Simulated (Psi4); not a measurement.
## CH₄Zn: property calculation

The run: property calculation of CH₄Zn, SMILES [CH3][ZnH]. Method and program: PBE0/def2-TZVPP, RKS, dispersion D4 (Psi4 1.11).

The run did not end well. The geometry was optimised with PBE0/def2-TZVP.

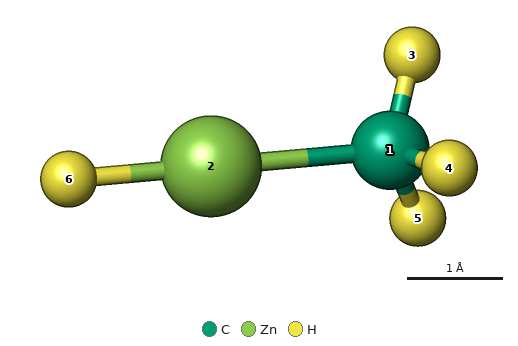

Fig. 1: The input geometry (ball-and-stick view, seen at a tilt; atoms are numbered from 1 in the order of the input). Sticks mark near contacts.

The input (calc.inp)
```
memory 3300 MB

molecule geom {
  0 1
  C     -0.20278462    -0.77380694    -0.88549921
  Zn     0.73360680     1.31104474     1.98356048
  H      1.26315908    -2.16898418    -1.30015047
  H     -1.96160942    -1.79382441    -0.52001672
  H     -0.47876778     0.37626337    -2.57925128
  H      1.47824204     2.97115780     4.26541422
  units bohr
  symmetry c1
}

set globals {
  reference            rks
  scf_type             df
  dft_radial_points    99
  dft_spherical_points 590
}

e, wfn = energy("pbe0-d4/def2-TZVPP", return_wfn=True)
oeprop(wfn, "DIPOLE", "MULLIKEN_CHARGES", "LOWDIN_CHARGES", "WIBERG_LOWDIN_INDICES")
```

Run on 2 threads of Intel Xeon @ 2.50GHz (Skylake/Cascade Lake), 189 GiB of memory available, shared host.

Launch command:
```bash
psi4 -i calc.inp -o calc.out -n 2
```

Output
```
Psi4 1.11 release

   => Loading Basis Set <=

    Name: DEF2-TZVPP
    Role: ORBITAL
    Keyword: BASIS

   => PBE0-D4(BJ,EEQ)ATM: Empirical Dispersion <=

        a1 =       0.400856
        a2 =       5.029288
       alp =      16.000000
        s6 =       1.000000
        s8 =       1.200655
        s9 =       1.000000
        ga =       3.000000
        gc =       2.000000
        wf =       6.000000

         ---------------------------------------------------------
                                   SCF
                              RKS Reference
                        2 Threads,   3147 MiB Core
         ---------------------------------------------------------

  ==> Geometry <==

    Molecular point group: c1
    Full point group: C1

    Geometry (in Bohr), charge = 0, multiplicity = 1:

       Center              X                  Y                   Z               Mass
    ------------   -----------------  -----------------  -----------------  -----------------
         C           -0.762671685417    -1.698114976093    -2.336795290281    12.000000000000
         ZN           0.173719734583     0.386736703907     0.532264399719    63.929142010000
         H            0.703272014583    -3.093292216093    -2.751446550281     1.007825032230
         H           -2.521496485417    -2.718132446093    -1.971312800281     1.007825032230
         H           -1.038654845417    -0.548044666093    -4.030547360281     1.007825032230
         H            0.918354974583     2.046849763907     2.814118139719     1.007825032230

  Running in c1 symmetry.

  Rotational constants: A =      5.35784  B =      0.30488  C =      0.30488 [cm^-1]
  Rotational constants: A = 160623.97149  B =   9140.12588  C =   9140.12006 [MHz]
  Nuclear repulsion =   88.967317148210384

  Charge       = 0
  Multiplicity = 1
  Electrons    = 40
  Nalpha       = 20
  Nbeta        = 20

  ==> Algorithm <==

  SCF Algorithm Type is DF.
  DIIS enabled.
  MOM disabled.
  Fractional occupation disabled.
  Guess Type is SAD.
  Energy threshold   = 1.00e-06
  Density threshold  = 1.00e-06
  Integral threshold = 1.00e-12

  ==> Primary Basis <==

  Basis Set: DEF2-TZVPP
    Blend: DEF2-TZVPP
    Number of shells: 53
    Number of basis functions: 151
    Number of Cartesian functions: 176
    Spherical Harmonics?: true
    Max angular momentum: 4

  ==> DFT Potential <==

   => LibXC <=

    Version 7.1.2

   => Composite Functional: PBE0-D4BJEEQATM <=

    PBE0-d4bjeeqatm Hyb-GGA Exchange-Correlation Functional

    Deriv               =              1
    GGA                 =           TRUE
    Meta                =          FALSE

    Exchange Hybrid     =           TRUE
    MP2 Hybrid          =          FALSE

   => Exchange Functionals <=

    0.7500   Perdew, Burke & Ernzerhof

   => Exact (HF) Exchange <=

    0.2500               HF

   => Correlation Functionals <=

    1.0000   Perdew, Burke & Ernzerhof

   => LibXC Density Thresholds  <==

    XC_HYB_GGA_XC_PBEH:  1.00E-15

   => Molecular Quadrature <=

    Radial Scheme          =       TREUTLER
    Pruning Scheme         =           NONE
    Nuclear Scheme         =       TREUTLER

    Blocking Scheme        =         OCTREE
    BS radius alpha        =              1
    Pruning alpha          =              1
    Radial Points          =             99
    Spherical Points       =            590
    Total Points           =         335219
    Total Blocks           =           2455
    Max Points             =            256
    Max Functions          =            150
    Weights Tolerance      =       1.00E-15

   => Loading Basis Set <=

    Name: (DEF2-TZVPP AUX)
    Role: JKFIT
    Keyword: DF_BASIS_SCF

  ==> Integral Setup <==

  DFHelper Memory: AOs need 0.077 GiB; user supplied 1.272 GiB.
  SCF_SUBTYPE=INCORE selected. In-core MEM_DF algorithm will be used.
  Using in-core AOs.

  ==> MemDFJK: Density-Fitted J/K Matrices <==

    J tasked:                   Yes
    K tasked:                   Yes
    wK tasked:                   No
    Memory [MiB]:              1302
    Algorithm:                 Core
    Schwarz Cutoff:           1E-12
    Mask sparsity (%):       1.8947
    Fitting Condition:        1E-10

   => Auxiliary Basis Set <=

  Basis Set: (DEF2-TZVPP AUX)
    Blend: DEF2-UNIVERSAL-JKFIT
    Number of shells: 107
    Number of basis functions: 411
    Number of Cartesian functions: 546
    Spherical Harmonics?: true
    Max angular momentum: 6

  Cached 100.0% of DFT collocation blocks in 1.033 [GiB].

  Minimum eigenvalue in the overlap matrix is 5.2918203823E-04.
  Reciprocal condition number of the overlap matrix is 7.2498840393E-05.
    Using symmetric orthogonalization.

  ==> Pre-Iterations <==

  SCF Guess: Superposition of Atomic Densities via on-the-fly atomic UHF (no occupation information).

   -------------------------
    Irrep   Nso     Nmo
   -------------------------
     A        151     151
   -------------------------
    Total     151     151
   -------------------------

  ==> Iterations <==

                           Total Energy        Delta E     RMS |[F,P]|

   @DF-RKS iter SAD: -1816.39187660071320   -1.81639e+03   0.00000e+00
   @DF-RKS iter   1: -1816.90343838528179   -5.11562e-01   2.74507e-02 DIIS/ADIIS
   @DF-RKS iter   2: -1770.60958319225870    4.62939e+01   6.14386e-02 DIIS/ADIIS
   @DF-RKS iter   3: -1819.29795722564768   -4.86884e+01   6.45447e-03 DIIS/ADIIS
   @DF-RKS iter   4: -1819.47946567234612   -1.81508e-01   3.58794e-03 DIIS/ADIIS
   @DF-RKS iter   5: -1819.59111101732879   -1.11645e-01   9.73924e-04 DIIS/ADIIS
   @DF-RKS iter   6: -1819.60124691272472   -1.01359e-02   2.08140e-04 DIIS/ADIIS
   @DF-RKS iter   7: -1819.60170284728179   -4.55935e-04   4.99043e-05 DIIS
   @DF-RKS iter   8: -1819.60171440678118   -1.15595e-05   7.31169e-06 DIIS
   @DF-RKS iter   9: -1819.60171462940207   -2.22621e-07   1.40626e-06 DIIS
```

Outcome

```tsv
quantity	value
outcome	stopped at the time limit
wall time	2 min (CPU time 2.5 min)
peak memory	1.4 GiB
```

The run was cut off by its time limit, so the output is incomplete.
